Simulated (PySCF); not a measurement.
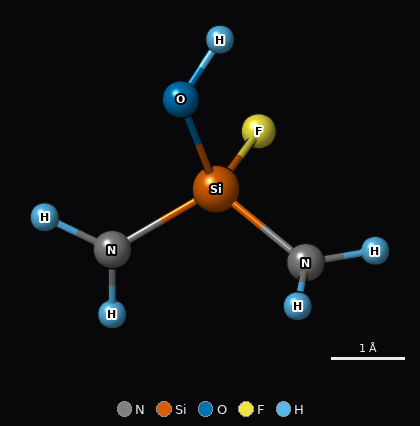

**Figure 1.** The starting structure (ball-and-stick view, seen at a tilt).

# Geometry relaxation, with input and output: SiN$_{2}$H$_{5}$OF (charge +1) (part 1 of 4)

- system: SiN$_{2}$H$_{5}$OF, charge +1, multiplicity 2
- method: HF/3-21G, UHF (PySCF 2.14.0)

The atoms were displaced at random from an optimised geometry. The geometry is that of the parent species in another charge or spin state.

The input (input.py)
```python
import numpy
from pyscf import gto, symm
from pyscf.hessian import thermo
from pyscf.geomopt.geometric_solver import kernel as optimise

mol = gto.Mole()
mol.atom = [
    ('N', (-0.415056, 1.474385, -0.021315)),
    ('Si', (0.032131, -0.108753, -0.256284)),
    ('N', (-0.468908, -1.076983, 0.987324)),
    ('O', (1.652068, 0.047375, -0.588500)),
    ('F', (-0.555883, -0.833171, -1.601296)),
    ('H', (-1.319545, 1.696768, 0.338484)),
    ('H', (0.087228, 2.270902, -0.445748)),
    ('H', (-0.735700, -2.035136, 0.847452)),
    ('H', (-0.240003, -0.845288, 1.920137)),
    ('H', (2.067832, -0.668054, -1.116958)),
]
mol.charge = 1
mol.max_memory = 1860
mol.spin = 1
mol.verbose = 3
mol.basis = '3-21g'
mol.build()

calc0 = mol.UHF()
calc0.conv_tol = 1e-10
calc0 = calc0.newton()
converged, mol_eq = optimise(calc0, maxsteps=80)
print('converged:', converged)
print(mol_eq.tostring())

calc0.reset(mol_eq)
mol = mol_eq
calc0.kernel()
e_tot = calc0.e_tot
print('Final energy', e_tot)
hess = calc0.Hessian().kernel()
modes = thermo.harmonic_analysis(mol, hess)
print('frequencies (1/cm)', numpy.round(modes['freq_wavenumber'], 1))
symm.geom.TOLERANCE = 1e-3  # for the symmetry number
th = thermo.thermo(calc0, modes['freq_au'], 298.15, 101325)
thermo.dump_thermo(mol, th)
```

Run on 1 thread of Arm Neoverse V2, 24 GiB of memory available, shared host.

Command:
```bash
OMP_NUM_THREADS=1 python input.py
```

Output
```
#|     Arguments passed to driver run_optimizer():      |#
customengine              <pyscf.geomopt.geometric_solver.PySCFEngine object>
maxiter                   80
----------------------------------------------------------
Custom engine selected.
Bonds will be generated from interatomic distances less than 1.20 times sum of covalent radii
30 internal coordinates being used (instead of 30 Cartesians)
Internal coordinate system (atoms numbered from 1):
Distance 1-2
Distance 1-6
Distance 1-7
Distance 2-3
Distance 2-4
Distance 2-5
Distance 3-8
Distance 3-9
Distance 4-10
Angle 2-1-7
Angle 6-1-7
Angle 1-2-3
Angle 1-2-4
Angle 1-2-5
Angle 3-2-4
Angle 3-2-5
Angle 4-2-5
Angle 2-3-9
Angle 8-3-9
Angle 2-4-10
Out-of-Plane 1-2-6-7
Out-of-Plane 3-2-8-9
Dihedral 6-1-2-3
Dihedral 6-1-2-4
Dihedral 6-1-2-5
Dihedral 7-1-2-3
Dihedral 7-1-2-4
Dihedral 7-1-2-5
Dihedral 1-2-3-8
Dihedral 1-2-3-9
Dihedral 4-2-3-8
Dihedral 4-2-3-9
Dihedral 5-2-3-8
Dihedral 5-2-3-9
Dihedral 1-2-4-10
Dihedral 3-2-4-10
Dihedral 5-2-4-10
Translation-X 1-10
Translation-Y 1-10
Translation-Z 1-10
Rotation-A 1-10
Rotation-B 1-10
Rotation-C 1-10
<class 'geometric.internal.Distance'> : 9
<class 'geometric.internal.Angle'> : 11
<class 'geometric.internal.OutOfPlane'> : 2
<class 'geometric.internal.Dihedral'> : 15
<class 'geometric.internal.TranslationX'> : 1
<class 'geometric.internal.TranslationY'> : 1
<class 'geometric.internal.TranslationZ'> : 1
<class 'geometric.internal.RotationA'> : 1
<class 'geometric.internal.RotationB'> : 1
<class 'geometric.internal.RotationC'> : 1
> ===== Optimization Info: ====
> Job type: Energy minimization
> Maximum number of optimization cycles: 80
> Initial / maximum trust radius (Angstrom): 0.100 / 0.300
> Convergence Criteria:
> Will converge when all 5 criteria are reached:
>  |Delta-E| < 1.00e-06
>  RMS-Grad  < 3.00e-04
>  Max-Grad  < 4.50e-04
>  RMS-Disp  < 1.20e-03
>  Max-Disp  < 1.80e-03
> === End Optimization Info ===

Geometry optimization cycle 1
Cartesian coordinates (Angstrom)
 Atom        New coordinates             dX        dY        dZ
   N  -0.415056   1.474385  -0.021315    0.000000  0.000000  0.000000
  Si   0.032131  -0.108753  -0.256284    0.000000  0.000000  0.000000
   N  -0.468908  -1.076983   0.987324    0.000000  0.000000  0.000000
   O   1.652068   0.047375  -0.588500    0.000000  0.000000  0.000000
   F  -0.555883  -0.833171  -1.601296    0.000000  0.000000  0.000000
   H  -1.319545   1.696768   0.338484    0.000000  0.000000  0.000000
   H   0.087228   2.270902  -0.445748    0.000000  0.000000  0.000000
   H  -0.735700  -2.035136   0.847452    0.000000  0.000000  0.000000
   H  -0.240003  -0.845288   1.920137    0.000000  0.000000  0.000000
   H   2.067832  -0.668054  -1.116958    0.000000  0.000000  0.000000

WARN: Mole.unit (angstrom) is changed to Bohr

WARN: HOMO -0.318446085032058 >= LUMO -0.318446085032058

converged SCF energy = -571.820007827343  <S^2> = 0.75717642  2S+1 = 2.0071636
--------------- SecondOrderUHF_Scanner gradients ---------------
         x                y                z
0 N     0.0272165216    -0.1167627670     0.0096178267
1 Si    -0.0759735591     0.1599213532     0.0631382500
2 N     0.0059651485    -0.0016177859    -0.0123111622
3 O     0.0218782996     0.0053305447     0.0063089732
4 F     0.0030292292    -0.0262841586    -0.0146952029
5 H     0.0176570873    -0.0123372495    -0.0134660546
6 H    -0.0000919453     0.0034894573    -0.0084478936
7 H     0.0037834278    -0.0019382647    -0.0016974331
8 H     0.0020718123     0.0047852535    -0.0193176028
9 H    -0.0055360219    -0.0145863828    -0.0091297008
----------------------------------------------
cycle 1: E = -571.820007827  dE = -571.82  norm(grad) = 0.230064
Step    0 : Gradient = 7.275e-02/1.880e-01 (rms/max) Energy = -571.8200078273
Hessian Eigenvalues: 2.30000e-02 2.30000e-02 2.30000e-02 ... 4.79335e-01 4.97972e-01 5.10334e-01

Geometry optimization cycle 2
Cartesian coordinates (Angstrom)
 Atom        New coordinates             dX        dY        dZ
   N  -0.451545   1.504475  -0.044700   -0.036489  0.030090 -0.023385
  Si   0.064747  -0.219431  -0.285346    0.032616 -0.110678 -0.029062
   N  -0.472230  -1.130117   1.029028   -0.003322 -0.053134  0.041704
   O   1.649273   0.042546  -0.632041   -0.002795 -0.004829 -0.043541
   F  -0.593408  -0.839005  -1.621113   -0.037525 -0.005834 -0.019817
   H  -1.322176   1.864889   0.350890   -0.002631  0.168121  0.012406
   H   0.094483   2.264093  -0.466603    0.007255 -0.006809 -0.020855
   H  -0.769909  -2.077937   0.889455   -0.034209 -0.042801  0.042003
   H  -0.282915  -0.909592   1.990222   -0.042912 -0.064304  0.070085
   H   2.187843  -0.577876  -1.146495    0.120011  0.090178 -0.029537
converged SCF energy = -571.857031385276  <S^2> = 0.75821375  2S+1 = 2.008197
--------------- SecondOrderUHF_Scanner gradients ---------------
         x                y                z
0 N     0.0114762620    -0.0365412312     0.0096790100
1 Si    -0.0224957777     0.0509696189     0.0100778012
2 N    -0.0081139100    -0.0103716307     0.0001303090
3 O     0.0172610203     0.0020991064    -0.0008926281
4 F     0.0042031282    -0.0126642404    -0.0061891370
5 H     0.0002511753     0.0071745316    -0.0045398879
6 H    -0.0043064148     0.0035226028    -0.0028494232
7 H     0.0044209676     0.0007821634    -0.0018610147
8 H     0.0025265656     0.0017049324     0.0003762133
9 H    -0.0052230165    -0.0066758532    -0.0039312426
----------------------------------------------
cycle 2: E = -571.857031385  dE = -0.0370236  norm(grad) = 0.0754365
Step    1 : Displace = 9.659e-02/1.686e-01 (rms/max) Trust = 1.000e-01 (=) Grad = 2.386e-02/5.662e-02 (rms/max) E (change) = -571.8570313853 (-3.702e-02) Quality = 1.009
Hessian Eigenvalues: 2.29838e-02 2.30000e-02 2.30005e-02 ... 4.84962e-01 5.03743e-01 5.09877e-01

Geometry optimization cycle 3
Cartesian coordinates (Angstrom)
 Atom        New coordinates             dX        dY        dZ
   N  -0.416452   1.493749  -0.079848    0.035093 -0.010726 -0.035148
  Si   0.084294  -0.299075  -0.328009    0.019546 -0.079644 -0.042663
   N  -0.467270  -1.137541   1.024844    0.004960 -0.007424 -0.004184
   O   1.634282   0.039788  -0.658371   -0.014991 -0.002757 -0.026330
   F  -0.678612  -0.782845  -1.645051   -0.085204  0.056160 -0.023938
   H  -1.308918   1.713226   0.371444    0.013258 -0.151662  0.020554
   H   0.126703   2.277171  -0.451037    0.032221  0.013077  0.015565
   H  -0.887948  -2.050387   0.991384   -0.118039  0.027550  0.101929
   H  -0.282856  -0.867491   1.974622    0.000059  0.042101 -0.015600
   H   2.300941  -0.464550  -1.136681    0.113098  0.113326  0.009814
converged SCF energy = -571.865856455625  <S^2> = 0.75861231  2S+1 = 2.0085938
--------------- SecondOrderUHF_Scanner gradients ---------------
         x                y                z
0 N     0.0118259182     0.0031185265     0.0006310964
1 Si    -0.0088472575     0.0084842230    -0.0015521822
2 N    -0.0031047444    -0.0039081784    -0.0031377381
3 O     0.0040531644     0.0056724457     0.0016456030
4 F     0.0038039256    -0.0022566964     0.0019382040
5 H    -0.0054909990    -0.0067777316     0.0013767193
6 H     0.0017718393     0.0014147609    -0.0035128106
7 H     0.0010069758    -0.0016966167     0.0047706298
8 H    -0.0016381939    -0.0012768944     0.0009202142
9 H    -0.0033806285    -0.0027738387    -0.0030797356
----------------------------------------------
cycle 3: E = -571.865856456  dE = -0.00882507  norm(grad) = 0.023831
Step    2 : Displace = 1.005e-01/1.606e-01 (rms/max) Trust = 1.414e-01 (+) Grad = 7.536e-03/1.236e-02 (rms/max) E (change) = -571.8658564556 (-8.825e-03) Quality = 1.050
Hessian Eigenvalues: 2.12666e-02 2.30002e-02 2.30044e-02 ... 4.85838e-01 5.03712e-01 5.09806e-01

Geometry optimization cycle 4
Cartesian coordinates (Angstrom)
 Atom        New coordinates             dX        dY        dZ
   N  -0.454494   1.458298  -0.092978   -0.038042 -0.035451 -0.013130
  Si   0.084967  -0.344633  -0.351645    0.000673 -0.045557 -0.023636
   N  -0.446597  -1.129734   1.026174    0.020673  0.007808  0.001330
   O   1.621990   0.020358  -0.665111   -0.012292 -0.019431 -0.006740
   F  -0.746069  -0.775335  -1.643879   -0.067457  0.007510  0.001173
   H  -1.300031   1.766825   0.383516    0.008887  0.053598  0.012072
   H   0.132403   2.212989  -0.442661    0.005700 -0.064182  0.008376
   H  -0.917387  -2.016080   0.962349   -0.029439  0.034306 -0.029035
   H  -0.242804  -0.860977   1.971080    0.040051  0.006514 -0.003542
   H   2.372187  -0.409665  -1.083549    0.071245  0.054884  0.053132
converged SCF energy = -571.868098086136  <S^2> = 0.75852962  2S+1 = 2.0085115
--------------- SecondOrderUHF_Scanner gradients ---------------
         x                y                z
0 N    -0.0004991627     0.0009783697     0.0016023113
1 Si    -0.0003703714    -0.0104041597    -0.0031870803
2 N     0.0009346489     0.0063179629    -0.0005686406
3 O     0.0020621125     0.0036645341     0.0035602388
4 F    -0.0003277570     0.0012311243     0.0023667113
5 H     0.0002496561     0.0009674833     0.0003150996
6 H    -0.0006871715    -0.0018980316     0.0001171704
7 H     0.0009031420    -0.0007747182    -0.0030070713
8 H    -0.0012040566     0.0010210941     0.0009316067
9 H    -0.0010610404    -0.0011036590    -0.0021303460
----------------------------------------------
cycle 4: E = -571.868098086  dE = -0.00224163  norm(grad) = 0.0150631
Step    3 : Displace = 5.827e-02/1.036e-01 (rms/max) Trust = 2.000e-01 (+) Grad = 4.763e-03/1.089e-02 (rms/max) E (change) = -571.8680980861 (-2.242e-03) Quality = 0.835
Hessian Eigenvalues: 1.81060e-02 2.30007e-02 2.30095e-02 ... 4.87464e-01 5.04066e-01 5.09976e-01

Geometry optimization cycle 5
Cartesian coordinates (Angstrom)
 Atom        New coordinates             dX        dY        dZ
   N  -0.460625   1.466095  -0.101930   -0.006131  0.007797 -0.008952
  Si   0.077637  -0.339510  -0.354366   -0.007330  0.005122 -0.002721
   N  -0.444766  -1.147452   1.019471    0.001831 -0.017718 -0.006704
   O   1.615776   0.013209  -0.666502   -0.006213 -0.007149 -0.001391
   F  -0.748047  -0.761996  -1.655812   -0.001978  0.013339 -0.011933
   H  -1.307146   1.777738   0.368969   -0.007114  0.010914 -0.014547
   H   0.132415   2.223799  -0.438166    0.000012  0.010810  0.004495
   H  -0.941161  -2.021001   0.998071   -0.023774 -0.004921  0.035723
   H  -0.202790  -0.881766   1.955440    0.040015 -0.020789 -0.015640
   H   2.382870  -0.407071  -1.061880    0.010684  0.002594  0.021670
converged SCF energy = -571.86864306982  <S^2> = 0.75856675  2S+1 = 2.0085485
--------------- SecondOrderUHF_Scanner gradients ---------------
         x                y                z
0 N    -0.0018855786     0.0010129065     0.0006081074
1 Si     0.0014026869    -0.0033261313    -0.0010016918
2 N    -0.0001945598     0.0016173570    -0.0018550252
3 O     0.0019740278     0.0014735721     0.0019101885
4 F    -0.0005252341     0.0002016047     0.0001405744
5 H     0.0013178179     0.0010754377     0.0001015721
6 H    -0.0004955043    -0.0005938303     0.0004418860
7 H     0.0005765717    -0.0010010632     0.0021246321
8 H    -0.0017958011    -0.0000279438    -0.0006680546
9 H    -0.0003744265    -0.0004319094    -0.0018021890
----------------------------------------------
cycle 5: E = -571.86864307  dE = -0.000544984  norm(grad) = 0.00720594
Step    4 : Displace = 2.509e-02/4.755e-02 (rms/max) Trust = 2.828e-01 (+) Grad = 2.279e-03/3.746e-03 (rms/max) E (change) = -571.8686430698 (-5.450e-04) Quality = 1.173
Hessian Eigenvalues: 1.17832e-02 2.29889e-02 2.30047e-02 ... 4.94696e-01 5.08991e-01 5.29896e-01

Geometry optimization cycle 6
Cartesian coordinates (Angstrom)
 Atom        New coordinates             dX        dY        dZ
   N  -0.462034   1.482476  -0.119124   -0.001409  0.016381 -0.017194
  Si   0.065352  -0.329460  -0.348244   -0.012285  0.010050  0.006122
   N  -0.435921  -1.155467   1.027627    0.008846 -0.008015  0.008157
   O   1.602791   0.000282  -0.665415   -0.012985 -0.012927  0.001087
   F  -0.760442  -0.747928  -1.652986   -0.012395  0.014068  0.002826
   H  -1.321264   1.775167   0.341732   -0.014119 -0.002572 -0.027237
   H   0.129606   2.247658  -0.447009   -0.002809  0.023859 -0.008843
   H  -0.967727  -2.005789   0.988366   -0.026566  0.015212 -0.009706
   H  -0.137258  -0.931964   1.959178    0.065532 -0.050198  0.003738
   H   2.391062  -0.412929  -1.020829    0.008191 -0.005858  0.041051
converged SCF energy = -571.86910989305  <S^2> = 0.75862643  2S+1 = 2.0086079
--------------- SecondOrderUHF_Scanner gradients ---------------
         x                y                z
0 N    -0.0006650314     0.0027498889    -0.0006419374
1 Si    -0.0001123290    -0.0001711459     0.0002107483
2 N    -0.0010659246    -0.0025870799     0.0019479739
3 O    -0.0003023212    -0.0011056604     0.0008096092
4 F     0.0002621960    -0.0001671785    -0.0021410236
5 H     0.0005880076    -0.0009950225     0.0005209831
6 H     0.0007263775     0.0010791429    -0.0001216902
7 H     0.0014905253    -0.0001043793     0.0003928488
8 H    -0.0008116681     0.0009069889     0.0001200711
9 H    -0.0001098320     0.0003944458    -0.0010975833
----------------------------------------------
cycle 6: E = -571.869109893  dE = -0.000466823  norm(grad) = 0.00594522
Step    5 : Displace = 3.605e-02/8.331e-02 (rms/max) Trust = 3.000e-01 (+) Grad = 1.880e-03/3.409e-03 (rms/max) E (change) = -571.8691098930 (-4.668e-04) Quality = 1.231
Hessian Eigenvalues: 5.61485e-03 2.28759e-02 2.30031e-02 ... 5.08367e-01 5.11132e-01 5.21569e-01

Geometry optimization cycle 7
Cartesian coordinates (Angstrom)
 Atom        New coordinates             dX        dY        dZ
   N  -0.470050   1.487838  -0.130668   -0.008015  0.005362 -0.011544
  Si   0.062734  -0.322442  -0.345266   -0.002618  0.007019  0.002978
   N  -0.422992  -1.162216   1.027263    0.012929 -0.006748 -0.000364
   O   1.598963  -0.009204  -0.665540   -0.003829 -0.009486 -0.000124
   F  -0.783072  -0.732437  -1.638490   -0.022630  0.015491  0.014496
   H  -1.340443   1.781289   0.310124   -0.019179  0.006122 -0.031607
   H   0.121947   2.253812  -0.455455   -0.007659  0.006154 -0.008446
   H  -1.018277  -1.969466   0.988127   -0.050550  0.036323 -0.000239
   H  -0.055958  -0.995160   1.946318    0.081300 -0.063196 -0.012860
   H   2.411312  -0.409969  -0.973118    0.020250  0.002960  0.047711
converged SCF energy = -571.869541900349  <S^2> = 0.7586265  2S+1 = 2.008608
--------------- SecondOrderUHF_Scanner gradients ---------------
         x                y                z
0 N    -0.0002931938     0.0019353220    -0.0006884011
1 Si    -0.0000131853     0.0021020684     0.0000750477
2 N    -0.0012040317    -0.0030104826     0.0014048139
3 O    -0.0002730623    -0.0033960064    -0.0001099856
4 F     0.0004792851    -0.0001673939    -0.0011150611
5 H    -0.0000160438    -0.0006531289     0.0006069988
6 H     0.0005380105     0.0009143999    -0.0001652500
7 H     0.0013436248    -0.0002601360     0.0000409075
8 H    -0.0002781474     0.0012209428     0.0001716883
9 H    -0.0002832562     0.0013144146    -0.0002207585
----------------------------------------------
cycle 7: E = -571.8695419  dE = -0.000432007  norm(grad) = 0.00645087
Step    6 : Displace = 4.524e-02/1.041e-01 (rms/max) Trust = 3.000e-01 (=) Grad = 2.040e-03/3.534e-03 (rms/max) E (change) = -571.8695419003 (-4.320e-04) Quality = 1.566
Hessian Eigenvalues: 2.45023e-03 2.26719e-02 2.30220e-02 ... 4.89281e-01 5.11042e-01 5.18256e-01

Geometry optimization cycle 8
Cartesian coordinates (Angstrom)
 Atom        New coordinates             dX        dY        dZ
   N  -0.479781   1.488004  -0.147850   -0.009731  0.000166 -0.017182
  Si   0.062630  -0.316268  -0.339608   -0.000104  0.006174  0.005658
   N  -0.401252  -1.170982   1.028602    0.021740 -0.008767  0.001339
   O   1.594616  -0.010277  -0.664612   -0.004347 -0.001073  0.000928
   F  -0.817466  -0.712669  -1.612859   -0.034394  0.019767  0.025631
   H  -1.367569   1.786876   0.253805   -0.027126  0.005588 -0.056319
   H   0.114795   2.252711  -0.467971   -0.007152 -0.001101 -0.012516
   H  -1.107490  -1.884616   1.003688   -0.089213  0.084850  0.015561
   H   0.068279  -1.118361   1.913754    0.124237 -0.123201 -0.032564
   H   2.437401  -0.392372  -0.903655    0.026089  0.017596  0.069463
converged SCF energy = -571.869998483399  <S^2> = 0.75857761  2S+1 = 2.0085593
--------------- SecondOrderUHF_Scanner gradients ---------------
         x                y                z
0 N     0.0008581580    -0.0004199777    -0.0002486791
1 Si     0.0013867454     0.0038573839    -0.0001230819
2 N    -0.0006699270    -0.0015102883     0.0005112810
3 O    -0.0018141877    -0.0044787993    -0.0005926083
4 F     0.0000309887    -0.0000298824     0.0002215767
5 H    -0.0003946657    -0.0000761570     0.0002526474
6 H    -0.0002543731     0.0003515607    -0.0002022791
7 H     0.0006445226    -0.0003406615    -0.0005430242
8 H     0.0000522761     0.0008018296     0.0001217621
9 H     0.0001604626     0.0018449918     0.0006024054
```

The PySCF run behind this (10 atoms in its input) took 43 s of wall time on one thread of Arm Neoverse V2. The machine was shared with other jobs, which can slow a run.
